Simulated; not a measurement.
# Mg on Cu(100): change of the work function

Wanted: Δφ(θ) for Mg/Cu(100), starting from the hollow site.

Method: plane-wave DFT, PBE, built-in PAW.

## Step 1: Starting point

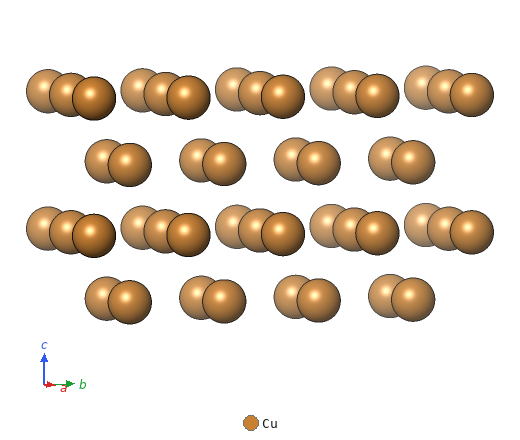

The starting structure, seen from the side, with the c axis up (copper orange). 2×4×1 cells are drawn. Some periodic images of atoms are drawn too.

The cell holds 4 atoms: 4 Cu. Its edges and angles: a = 2.553 Å, b = 2.553 Å, c = 23.415 Å, α = 90.0°, β = 90.0°, γ = 90.0°. Vacuum lies along c.

## Step 2: The clean slab

The bare slab comes first, as the zero from which every change is counted. The two lowest layers are held at bulk places and the upper ones relax. The dipole correction removes the false field that a one-sided slab makes across the periodic vacuum, so each face gets a flat vacuum level of its own.

Input file input.yaml:

```yaml
crystal:
  lattice:
    - [2.5526554801, 0.0, 0.0]
    - [0.0, 2.5526554801, 0.0]
    - [0.0, 0.0, 23.415]
  atoms:
    - { symbol: Cu, position: [0.5, 0.5, 0.3843689942] }
    - { symbol: Cu, position: [0.0, 0.0, 0.4614563314] }
    - { symbol: Cu, position: [0.5, 0.5, 0.5385436686] }
    - { symbol: Cu, position: [0.0, 0.0, 0.6156310058] }
kpoints:
  mp_grid: { grid: [12, 12, 1] }
hamiltonian:
  xc: pbe
scf:
  occupations: { method: fermi_dirac, width: 0.1 }
  convergence: { dr2_threshold: 1.0e-08 }
efield:
  axis: 3
  dipole_correction: true
  ramp_position: 0.97
  ramp_width: 0.06
relax:
  f_tol: 0.02
  max_steps: 60
  constraints: [{ sites: [0, 1] }]
output:
  write_potential: true
  write_density: true
  volumetric_format: npy
```

Launch:

```bash
> dft run input.yaml --threads 4 --pin off --max-ram 16384MiB --backend cpu --events-out ev --progress --plain --runs-dir out
```

Numbers of over 12 decimals in the logs are rounded to 6 here.

Output:

```text
Engine: dft, aarch64-unknown-linux-gnu
Pseudopotentials: kind: paw
Pseudopotential: Cu, paw, valence charge 19, recommended cutoff 420 eV (normal), Cu.paw
Functional definition: PBE
  parameter kappa = 0.804
  parameter beta = 0.066725
  exchange = pbe_x(kappa = kappa, mu = beta*pi^2/3)
  correlation = pbe_c(beta = beta)
Crystal: 4 atoms, lattice volume = 152.573 Å³
Basis set: ecut = 420 eV, 3011 PW (Γ), exchange–correlation on 36×36×320 points (8 copies of the dense FFT grid, shifted against one another)
Bands: 46, of which v1, the nominal top of the filled ones, is band 38 counted from 1 (37 counted from 0)
Symmetry: 8 space group operations
k-points: 28 of 144
Non-local potential: Cu, projectors of the file, l = 0: 3, l = 1: 2, l = 2: 3, l = 3: 1
PAW form: soft (Blöchl's): semilocal exchange-correlation on the pseudo side does not see the compensation charge
PAW one-centre angular grid: Cu, 590 points (default); XC on 64 Gauss nodes
Initial density: superposition of atomic densities (neutral atoms: chi_scale 0, normalization atom), corrected by the library's trained network
Initial wavefunctions: pseudopotential atomic-orbital guess
Functional: x = pbe(κ = 0.804, μ = 0.219515), c = pbe(β = 0.066725)
SCF iter   1: F=—  HF=-26499.487320 eV  |F-HF|=—  |Δ(HF+E_count)|=         —  Δρ=1.44e-3  dr2=1.11e-2  ethr=1.77e-3  p=-0.000 e·Å  D=-7.17e-15 V/Å  ΔV_dip=0.00 eV  dr2_dipole=9.36e-9  V_vac-E_F(+/−)=4.49/4.49 eV  ⟨swp⟩=8.7  Hψ=5648  notcnv=0  defer=4
efield: sawtooth ramp at fractional position 0.9700 (set: `efield.ramp_position`, or a place that a band, a saddle search or an elastic batch's reference lends), width 0.0600; the density the first Hamiltonian is built on has a dipole p = -0.000 e·Å; the dipole correction subtracts the counter field D = -7.17e-15 V/Å, which shifts the + side's vacuum level by +0.00 eV against the − side's; the planar-averaged density in the ramp window peaks in size at 3.2e-5 e/Å³
preconditioner: auto → LDOS  [metal: Δε(μ)=0.060 eV  Ē_g=8.062 eV  σ=0.100 eV  W_gap=0.15  n_scr=18 (ndim 8)  ℏωp=19.9 eV  f_vac=0.639  D(μ)=1.29/eV (n_scr^D=8)  β→1.0]
SCF iter   2: F=—  HF=-26499.492234 eV  |F-HF|=—  |Δ(HF+E_count)|=   4.91e-3  Δρ=1.83e-3  dr2=4.23e-3  ethr=1.46e-5  p=-0.000 e·Å  D=-6.15e-6 V/Å  ΔV_dip=0.00 eV  dr2_dipole=8.99e-8  V_vac-E_F(+/−)=4.58/4.58 eV  ⟨swp⟩=2.9  Hψ=2867  notcnv=0  defer=39
SCF iter   3: F=—  HF=-26499.491934 eV  |F-HF|=—  |Δ(HF+E_count)|=   3.00e-4  Δρ=1.46e-3  dr2=1.64e-3  ethr=5.57e-6  p=-0.000 e·Å  D=-3.99e-5 V/Å  ΔV_dip=0.00 eV  dr2_dipole=2.09e-7  V_vac-E_F(+/−)=4.57/4.57 eV  ⟨swp⟩=2.5  Hψ=2210  notcnv=0  defer=39
SCF iter   4: F=—  HF=-26499.491508 eV  |F-HF|=—  |Δ(HF+E_count)|=   4.25e-4  Δρ=1.91e-4  dr2=1.24e-4  ethr=2.16e-6  p=0.000 e·Å  D=2.29e-5 V/Å  ΔV_dip=-0.00 eV  dr2_dipole=3.76e-9  V_vac-E_F(+/−)=4.57/4.57 eV  ⟨swp⟩=2.0  Hψ=1832  notcnv=0  defer=39
SCF iter   5: F=—  HF=-26499.491515 eV  |F-HF|=—  |Δ(HF+E_count)|=   6.70e-6  Δρ=1.10e-4  dr2=2.44e-5  ethr=1.63e-7  p=-0.000 e·Å  D=-1.13e-5 V/Å  ΔV_dip=0.00 eV  dr2_dipole=1.49e-9  V_vac-E_F(+/−)=4.58/4.58 eV  ⟨swp⟩=2.1  Hψ=1761  notcnv=0  defer=39
SCF iter   6: F=—  HF=-26499.491522 eV  |F-HF|=—  |Δ(HF+E_count)|=   7.00e-6  Δρ=1.05e-4  dr2=1.04e-5  ethr=3.21e-8  p=0.000 e·Å  D=2.18e-5 V/Å  ΔV_dip=-0.00 eV  dr2_dipole=1.22e-8  V_vac-E_F(+/−)=4.58/4.58 eV  ⟨swp⟩=2.0  Hψ=1843  notcnv=0  defer=39
SCF iter   7: F=—  HF=-26499.491515 eV  |F-HF|=—  |Δ(HF+E_count)|=   7.04e-6  Δρ=2.78e-5  dr2=8.10e-7  ethr=1.37e-8  p=0.000 e·Å  D=4.93e-6 V/Å  ΔV_dip=-0.00 eV  dr2_dipole=2.35e-11  V_vac-E_F(+/−)=4.58/4.58 eV  ⟨swp⟩=2.1  Hψ=1733  notcnv=0  defer=39
SCF iter   8: F=—  HF=-26499.491526 eV  |F-HF|=—  |Δ(HF+E_count)|=   1.13e-5  Δρ=2.01e-5  dr2=4.10e-7  ethr=1.07e-9  p=0.000 e·Å  D=3.53e-6 V/Å  ΔV_dip=-0.00 eV  dr2_dipole=2.39e-9  V_vac-E_F(+/−)=4.58/4.58 eV  ⟨swp⟩=2.0  Hψ=1851  notcnv=0  defer=39
SCF iter   9: F=—  HF=-26499.491526 eV  |F-HF|=—  |Δ(HF+E_count)|=   1.27e-7  Δρ=8.58e-6  dr2=8.09e-8  ethr=5.39e-10  p=0.000 e·Å  D=5.33e-7 V/Å  ΔV_dip=-0.00 eV  dr2_dipole=3.71e-10  V_vac-E_F(+/−)=4.58/4.58 eV  ⟨swp⟩=2.0  Hψ=1812  notcnv=0  defer=39
SCF iter  10: F=-26499.491526 eV  HF=-26499.491526 eV  |F-HF|=5.55e-8  |Δ(HF+E_count)|=   3.77e-8  Δρ=1.16e-6  dr2=1.64e-9  ethr=1.32e-11  p=0.000 e·Å  D=2.47e-7 V/Å  ΔV_dip=-0.00 eV  dr2_dipole=7.83e-12  V_vac-E_F(+/−)=4.58/4.58 eV  ⟨swp⟩=8.1  Hψ=9194  notcnv=0
SCF 1 converged in 10 iterations: F = -26499.491526 eV  dr2 = 1.64e-9
  greatest PAW one-centre occupation: 1.000 electrons in one spin orbital (limit 2), on the Cu atom at site 3 (counted from 0), in its partial waves of l = 0
relax step   1: F+E_penalty+E_count = -26499.49152650 eV  Δ(F+E_penalty+E_count) = +0.000e0 eV  max|allowed force component| = 2.181e-1 eV/Å  Δτ_max = 0.0000 Å  (10 SCF iters, accepted)
Initial density: handed on by an earlier stage of this run
Initial wavefunctions: those handed on with the density
iter 1 solved again at ethr=4.94e-7 eV; its pass at ethr=3.10e-3 eV (dr2=3.76e-4 eV) is discarded
SCF iter   1: F=—  HF=-26499.493642 eV  |F-HF|=—  |Δ(HF+E_count)|=         —  Δρ=7.18e-4  dr2=3.81e-4  ethr=4.94e-7  p=0.000 e·Å  D=6.55e-7 V/Å  ΔV_dip=-0.00 eV  dr2_dipole=5.33e-7  V_vac-E_F(+/−)=4.58/4.58 eV  ⟨swp⟩=2.8  Hψ=4247  notcnv=0  defer=52
efield: sawtooth ramp at fractional position 0.9700 (set: `efield.ramp_position`, or a place that a band, a saddle search or an elastic batch's reference lends), width 0.0600; the density the first Hamiltonian is built on has a dipole p = 0.000 e·Å; the dipole correction subtracts the counter field D = 6.55e-7 V/Å, which shifts the + side's vacuum level by -0.00 eV against the − side's; the planar-averaged density in the ramp window peaks in size at 2.3e-5 e/Å³
preconditioner: auto → LDOS  [metal: Δε(μ)=0.090 eV  Ē_g=8.129 eV  σ=0.100 eV  W_gap=0.22  n_scr=18 (ndim 8)  ℏωp=19.9 eV  f_vac=0.638  D(μ)=1.28/eV (n_scr^D=8)  β→1.0]
SCF iter   2: F=—  HF=-26499.493463 eV  |F-HF|=—  |Δ(HF+E_count)|=   1.80e-4  Δρ=1.93e-4  dr2=8.92e-5  ethr=4.94e-7  p=0.000 e·Å  D=2.69e-4 V/Å  ΔV_dip=-0.01 eV  dr2_dipole=1.27e-5  V_vac-E_F(+/−)=4.58/4.58 eV  ⟨swp⟩=2.1  Hψ=2198  notcnv=0  defer=52
SCF iter   3: F=—  HF=-26499.493458 eV  |F-HF|=—  |Δ(HF+E_count)|=   4.73e-6  Δρ=1.84e-4  dr2=3.53e-5  ethr=1.17e-7  p=0.000 e·Å  D=1.03e-4 V/Å  ΔV_dip=-0.00 eV  dr2_dipole=5.88e-7  V_vac-E_F(+/−)=4.58/4.58 eV  ⟨swp⟩=2.0  Hψ=1859  notcnv=0  defer=52
SCF iter   4: F=—  HF=-26499.493455 eV  |F-HF|=—  |Δ(HF+E_count)|=   2.82e-6  Δρ=9.12e-5  dr2=8.65e-6  ethr=4.64e-8  p=0.000 e·Å  D=1.63e-4 V/Å  ΔV_dip=-0.00 eV  dr2_dipole=1.04e-7  V_vac-E_F(+/−)=4.58/4.58 eV  ⟨swp⟩=2.0  Hψ=1849  notcnv=0  defer=52
SCF iter   5: F=—  HF=-26499.493458 eV  |F-HF|=—  |Δ(HF+E_count)|=   3.12e-6  Δρ=2.20e-5  dr2=5.03e-7  ethr=1.14e-8  p=0.000 e·Å  D=1.56e-4 V/Å  ΔV_dip=-0.00 eV  dr2_dipole=1.16e-8  V_vac-E_F(+/−)=4.58/4.58 eV  ⟨swp⟩=2.0  Hψ=1786  notcnv=0  defer=52
SCF iter   6: F=—  HF=-26499.493458 eV  |F-HF|=—  |Δ(HF+E_count)|=   2.31e-7  Δρ=1.23e-5  dr2=1.50e-7  ethr=6.62e-10  p=0.000 e·Å  D=1.63e-4 V/Å  ΔV_dip=-0.00 eV  dr2_dipole=2.72e-9  V_vac-E_F(+/−)=4.58/4.58 eV  ⟨swp⟩=2.0  Hψ=1850  notcnv=0  defer=52
SCF iter   7: F=-26499.493458 eV  HF=-26499.493458 eV  |F-HF|=7.91e-9  |Δ(HF+E_count)|=   8.22e-8  Δρ=2.24e-6  dr2=5.36e-9  ethr=1.32e-11  p=0.000 e·Å  D=1.65e-4 V/Å  ΔV_dip=-0.00 eV  dr2_dipole=5.96e-12  V_vac-E_F(+/−)=4.58/4.58 eV  ⟨swp⟩=8.1  Hψ=9402  notcnv=0
SCF 2 converged in 7 iterations: F = -26499.493458 eV  dr2 = 5.36e-9
  greatest PAW one-centre occupation: 1.000 electrons in one spin orbital (limit 2), on the Cu atom at site 0 (counted from 0), in its partial waves of l = 0
relax step   2: F+E_penalty+E_count = -26499.49345845 eV  Δ(F+E_penalty+E_count) = -1.932e-3 eV  max|allowed force component| = 1.395e-1 eV/Å  Δτ_max = 0.0117 Å  (7 SCF iters, accepted)
SCF iter   1: F=—  HF=-26499.495296 eV  |F-HF|=—  |Δ(HF+E_count)|=         —  Δρ=1.19e-3  dr2=9.92e-4  ethr=1.36e-5  p=0.000 e·Å  D=1.65e-4 V/Å  ΔV_dip=-0.00 eV  dr2_dipole=3.18e-9  V_vac-E_F(+/−)=4.58/4.58 eV  ⟨swp⟩=3.2  Hψ=3121  notcnv=0  defer=52
efield: sawtooth ramp at fractional position 0.9700 (set: `efield.ramp_position`, or a place that a band, a saddle search or an elastic batch's reference lends), width 0.0600; the density the first Hamiltonian is built on has a dipole p = 0.000 e·Å; the dipole correction subtracts the counter field D = 1.65e-4 V/Å, which shifts the + side's vacuum level by -0.00 eV against the − side's; the planar-averaged density in the ramp window peaks in size at 2.2e-5 e/Å³
preconditioner: auto → LDOS  [metal: Δε(μ)=0.088 eV  Ē_g=8.129 eV  σ=0.100 eV  W_gap=0.21  n_scr=18 (ndim 8)  ℏωp=19.9 eV  f_vac=0.638  D(μ)=1.29/eV (n_scr^D=8)  β→1.0]
SCF iter   2: F=—  HF=-26499.494825 eV  |F-HF|=—  |Δ(HF+E_count)|=   4.71e-4  Δρ=3.85e-4  dr2=2.55e-4  ethr=1.31e-6  p=0.000 e·Å  D=5.86e-4 V/Å  ΔV_dip=-0.01 eV  dr2_dipole=3.47e-5  V_vac-E_F(+/−)=4.57/4.58 eV  ⟨swp⟩=2.0  Hψ=2546  notcnv=0  defer=52
SCF iter   3: F=—  HF=-26499.494799 eV  |F-HF|=—  |Δ(HF+E_count)|=   2.58e-5  Δρ=4.05e-4  dr2=1.71e-4  ethr=3.36e-7  p=0.000 e·Å  D=4.58e-4 V/Å  ΔV_dip=-0.01 eV  dr2_dipole=3.20e-6  V_vac-E_F(+/−)=4.57/4.58 eV  ⟨swp⟩=2.2  Hψ=2080  notcnv=0  defer=52
SCF iter   4: F=—  HF=-26499.494776 eV  |F-HF|=—  |Δ(HF+E_count)|=   2.40e-5  Δρ=6.85e-5  dr2=6.36e-6  ethr=2.25e-7  p=0.000 e·Å  D=4.56e-4 V/Å  ΔV_dip=-0.01 eV  dr2_dipole=2.49e-7  V_vac-E_F(+/−)=4.57/4.58 eV  ⟨swp⟩=2.0  Hψ=1803  notcnv=0  defer=52
SCF iter   5: F=—  HF=-26499.494796 eV  |F-HF|=—  |Δ(HF+E_count)|=   2.04e-5  Δρ=2.59e-5  dr2=9.69e-7  ethr=8.37e-9  p=0.000 e·Å  D=4.76e-4 V/Å  ΔV_dip=-0.01 eV  dr2_dipole=9.11e-8  V_vac-E_F(+/−)=4.57/4.58 eV  ⟨swp⟩=2.9  Hψ=1992  notcnv=0  defer=52
SCF iter   6: F=—  HF=-26499.494796 eV  |F-HF|=—  |Δ(HF+E_count)|=   1.95e-7  Δρ=7.49e-6  dr2=6.43e-8  ethr=1.27e-9  p=0.000 e·Å  D=4.75e-4 V/Å  ΔV_dip=-0.01 eV  dr2_dipole=4.70e-9  V_vac-E_F(+/−)=4.57/4.58 eV  ⟨swp⟩=2.0  Hψ=1717  notcnv=0  defer=52
SCF iter   7: F=—  HF=-26499.494796 eV  |F-HF|=—  |Δ(HF+E_count)|=   2.25e-7  Δρ=3.81e-6  dr2=1.47e-8  ethr=1.32e-11  p=0.000 e·Å  D=4.89e-4 V/Å  ΔV_dip=-0.01 eV  dr2_dipole=1.12e-10  V_vac-E_F(+/−)=4.57/4.58 eV  ⟨swp⟩=9.8  Hψ=9018  notcnv=0
SCF iter   8: F=—  HF=-26499.494796 eV  |F-HF|=—  |Δ(HF+E_count)|=   7.59e-8  Δρ=3.61e-6  dr2=1.52e-8  ethr=1.32e-11  p=0.000 e·Å  D=4.94e-4 V/Å  ΔV_dip=-0.01 eV  dr2_dipole=3.72e-10  V_vac-E_F(+/−)=4.57/4.58 eV  ⟨swp⟩=9.1  Hψ=8386  notcnv=0
SCF iter   9: F=-26499.494796 eV  HF=-26499.494796 eV  |F-HF|=1.08e-9  |Δ(HF+E_count)|=   1.26e-8  Δρ=1.23e-6  dr2=2.58e-9  ethr=1.32e-11  p=0.000 e·Å  D=4.96e-4 V/Å  ΔV_dip=-0.01 eV  dr2_dipole=1.01e-10  V_vac-E_F(+/−)=4.57/4.58 eV  ⟨swp⟩=6.8  Hψ=8438  notcnv=0
SCF 3 converged in 9 iterations: F = -26499.494796 eV  dr2 = 2.58e-9
relax step   3: F+E_penalty+E_count = -26499.49479638 eV  Δ(F+E_penalty+E_count) = -1.338e-3 eV  max|allowed force component| = 2.096e-3 eV/Å  Δτ_max = 0.0196 Å  (9 SCF iters, accepted)
NSCF: frozen V_eff on 28 k-points
the band table was solved once a step of the walk had ended and its energy, with any forces and stress, was formed, with the checks that follow a solve (6803 applications of the Hamiltonian). They found nothing against the state; the energy, forces and stress were not computed again (output.eigenvalues in the input reference)
WARN: The output density's exchange-correlation potential varies sharply where the density is thin. Do not read a vacuum level from v_tot or v_xc, or from such a field of the output density. On a cell that repeats whose density bears no net charge and no dipole along the vacuum's axis use v_es (v_loc + v_h of the components); under efield.dipole_correction with no amplitude use v_es + v_field, which holds any externa [...]
SCF converged after 9 iterations
Free energy (F): -26499.494796 eV
Harris-Foulkes:  -26499.494796 eV  (|F-HF|=1.08e-9)
Internal energy: -26499.450325 eV  (E = F + TS)
E sigma→0 (E₀):  -26499.472561 eV
Entropy (-TS):   -0.044472 eV (-11.118 meV/atom)
Fermi energy:    2.077824 eV
Dipole field:    D = 0.000480 V/Å  (p = 0.000405 e·Å, saw-weighted, corrected)
Work function:   Φ+ = 4.5707 eV   Φ− = 4.5819 eV
Levels:          The Fermi level and band energies are counted from a zero that moves with the ramp; work functions are not
--- Per-component energies (eV) ---
  E_band       = -2536.166481
  E_kinetic    = 1198.309528
  E_local      = -168854.316736  (includes V_loc(G=0)·N_el)
  E_nonlocal   = 1567.140432
  E_hartree    = 82915.850747
  E_xc         = -355.051919
  E_vxc        = -457.887175  (∫ρ·V_xc dr)
  E_paw        = -6658.907342  (= ΣΔE_a)
  E_vpaw       = -1821.114881  (= ΣTr[D̂ρ^β])
  E_aug_tail   = 0.001125  (compensation charges beyond the density's cutoff)
  E_efield     = 0.000000  (sawtooth field / dipole correction)
  E_vefield    = -0.000313  (∫n·V_field dr)
  E_ewald      = 63687.523840
  E_smearing   = -0.044472  (= −TS)
  E_closure    = -0.000000  (closes the sum)
  Σ components = -26499.494796   (vs F -26499.494796, Δ=0.00e0)
--- Forces (eV/Å), atoms counted from 1 ---
  atom   1  Cu     0.00000000     0.00000000     0.10441413
  atom   2  Cu    -0.00000000     0.00000000    -0.10661282
  atom   3  Cu     0.00000000     0.00000000     0.00010979
  atom   4  Cu     0.00000000     0.00000000     0.00209603
  max |Σ_I F_I| component: 7.12e-6 eV/Å
--- Band table (eV; the first three rows and the last of 28) ---
  k-point 0: bands = [... 34 lower, 0.3997, 0.6183, 0.6474, 0.6474, 0.6479, 1.6164, 3.1949, 6.4525, ... 4 higher]
  k-point 1: bands = [... 34 lower, 0.4671, 0.5052, 0.5494, 0.6055, 0.6780, 1.9009, 3.5303, 6.6065, ... 4 higher]
  k-point 2: bands = [... 34 lower, 0.4625, 0.4862, 0.5546, 0.6159, 0.6727, 2.5350, 4.3478, 7.0666, ... 4 higher]
  k-point 27: bands = [... 34 lower, 1.0039, 1.0231, 4.5597, 4.5597, 6.7457, 6.7457, 9.5125, 9.5174, ... 4 higher]
--- Relaxed structure (3 steps of the walk, 3 accepted, 0 SCFs on fresh bases) ---
  F+E_penalty+E_count = -26499.49479638 eV   max|allowed force component| = 2.096e-3 eV/Å
  atoms:
    - { symbol: Cu, position: [0.5, 0.5, 0.384369] }
    - { symbol: Cu, position: [0.0, 0.0, 0.461456] }
    - { symbol: Cu, position: [0.5, 0.5, 0.539882] }
    - { symbol: Cu, position: [0, 0.0, 0.615758] }
```

It took 20 s on 4 threads of Arm Neoverse V1, shared host; peak memory 0.5 GiB; 74 s of CPU time.

Step by step:

| step | energy less that of the first step (eV) | largest force component (eV/Å) |
| --- | --- | --- |
| 1 | 0.0000 | 0.2181 |
| 2 | -0.0019 | 0.1395 |
| 3 | -0.0033 | 0.0021 |

Forces are held to the 8 operations that the run works with; a distortion that breaks them can't arise in this run.

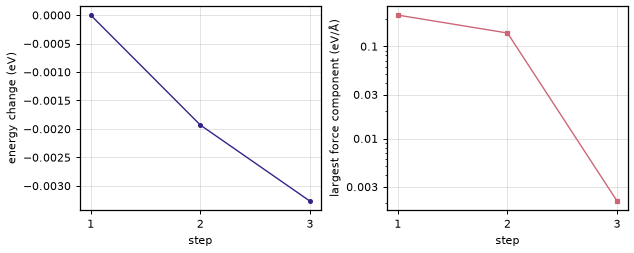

Energy and largest force along the relaxation.

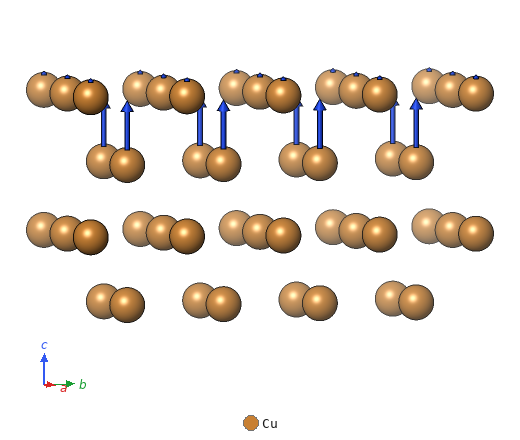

Displacements in the relaxation, exaggerated; the longest in the cell stands for 0.03 Å. 2×4×1 cells are drawn. Some periodic images of atoms are drawn too.

The atoms that moved most (Å):

| atom | dx | dy | dz | length |
| --- | --- | --- | --- | --- |
| Cu3 | 0.000 | 0.000 | 0.031 | 0.031 |

The relaxed structure:

```cif
data_structure
_symmetry_space_group_name_H-M 'P 1'
_symmetry_Int_Tables_number 1
_cell_length_a 2.5527
_cell_length_b 2.5527
_cell_length_c 23.4150
_cell_angle_alpha 90.000
_cell_angle_beta 90.000
_cell_angle_gamma 90.000
_cell_volume 152.57
loop_
_atom_site_label
_atom_site_type_symbol
_atom_site_fract_x
_atom_site_fract_y
_atom_site_fract_z
_atom_site_occupancy
Cu1 Cu 0.50000 0.50000 0.38437 1
Cu2 Cu 0.00000 0.00000 0.46146 1
Cu3 Cu 0.50000 0.50000 0.53988 1
Cu4 Cu 0.00000 0.00000 0.61576 1
```

Numbers from this step:

- energy at zero smearing: -26499.4726 eV
- work function, upper face: 4.571 eV
- dipole along the normal: 4.05e-4 e·Å

Running mean over 1.805 Å of the planar mean; the ramp of the sawtooth is left out. Table of electron's electrostatic potential energy less the Fermi level by z:

| z (Å) | electron's electrostatic potential energy less the Fermi level (eV) |
| --- | --- |
| 4 | 4.58 |
| 6 | 4.54 |
| 8 | -1.44 |
| 10 | -8.72 |
| 12 | -8.55 |
| 14 | -8.80 |
| 16 | 3.08 |
| 18 | 4.56 |
| 20 | 4.57 |

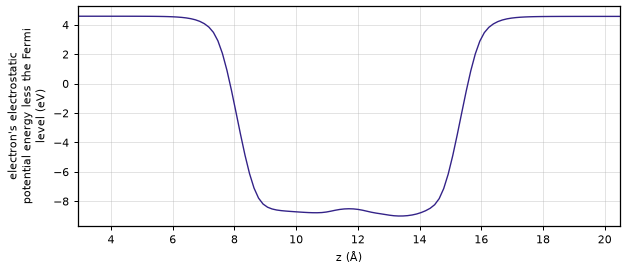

Electron's electrostatic potential energy less the Fermi level, plotted against z.

The relaxation took 3 steps and lowered the energy by 0.0033 eV; the largest force on the free atoms ends at 0.0021 eV/Å.

The work function of the upper face is 4.57 eV.

(Continued in part 2 of 4.)

[Logs are printed without paths, hosts, clocks, repeated set-up lines and the standing remarks that a program may print on its own settings, such as how far it seeks lower states.]

[Hosts, paths, dates, database ids (printed as entryN), source tags and the programs' standing remarks are cut or masked in the printed files.]

[Maps of the electrostatic potential energy from the program leave out the sawtooth potential of an applied field or a dipole correction, so their vacuum need not be flat; planar profiles and work functions include it.]
